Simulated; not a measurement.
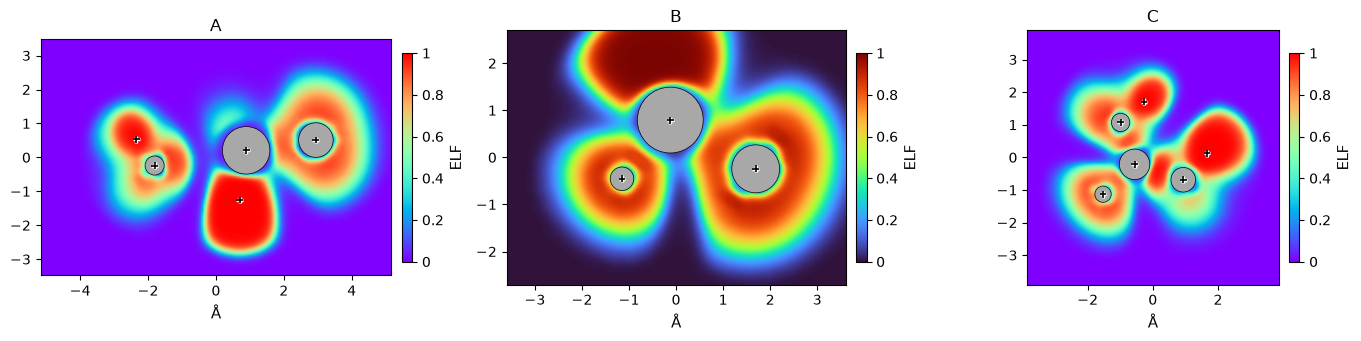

The ELF of 3 systems, each on a plane through atoms (crosses mark nuclei in the plane; grey discs cover the cores).

The calculation used RKS PBE0-D4/def2-TZVPP.

System 1: CH$_{4}$BFO, the plane of atoms O2, B1 and F5. The reactant side of a reaction path; geometry: PBE0-D4/def2-TZVP.

```xyz
8

B    -0.4742    0.1069    0.5677
O    -0.0521   -0.6141    1.6333
C     0.2240    0.1746   -0.8330
H    -0.4717   -0.1507   -1.6121
F    -1.5885    0.8095    0.7679
H     0.7505   -1.1090    1.4608
H     1.1303   -0.4282   -0.9135
H     0.4819    1.2108   -1.0709
```

System 2: ClH$_{3}$Si···H$_{2}$O, the plane of atoms H4, Si1 and Cl5. The reactant side of a reaction path; geometry: PBE0-D4/def2-TZVP.

```xyz
8

Si   -0.6484   -0.0376   -0.7855
H     0.5186    0.8021   -1.1335
H    -0.2949   -1.4594   -0.6053
H    -1.4337    0.5187    0.3356
Cl   -1.8985    0.0356   -2.4419
H     1.8665   -0.3557    1.2542
O     0.9435   -0.1592    1.4339
H     0.9470    0.6555    1.9426
```

System 3: ClFSi···HCl, the plane of atoms F2, Si1 and Cl4. The reactant side of a reaction path; geometry: PBE0-D4/def2-TZVP.

```xyz
5

Si    1.1680    0.4627    0.6578
F     1.1361    0.3697   -0.9545
H    -1.0235   -1.2100   -0.9334
Cl   -0.2144    2.0026    0.9506
Cl   -1.0660   -1.6249    0.2795
```

Question: Which map belongs to which system?

Answer: Panel A is system 2, ClH$_{3}$Si···H$_{2}$O: the plane holds Si, H, Cl and O. Si1···O7 (2.73 Å): the ELF is about 0.05 at the midpoint. Panel B is system 3, ClFSi···HCl: the plane holds Si, F and Cl. Si–F (1.62 Å): the ELF peaks at about 0.85 in the valence shell of F, 0.6 Å from its nucleus, and is about 0.40 at the midpoint. Panel C is system 1, CH$_{4}$BFO: the plane holds B, O, C, F and H. B–F (1.33 Å): the ELF peaks at about 0.85 between the atoms; a polar covalent bond.

Cost: 3 timed runs behind this (PBE0-D4/def2-TZVPP; inputs of 5 to 8 atoms) took 2.2 to 2.7 s of wall time each, on 2 threads of Arm Neoverse V1. Launch command: `dft run in.yaml --threads 2 --pin off --events-out ev --progress --plain --max-ram 4352MiB`. The hosts were shared, and the program was a development build.
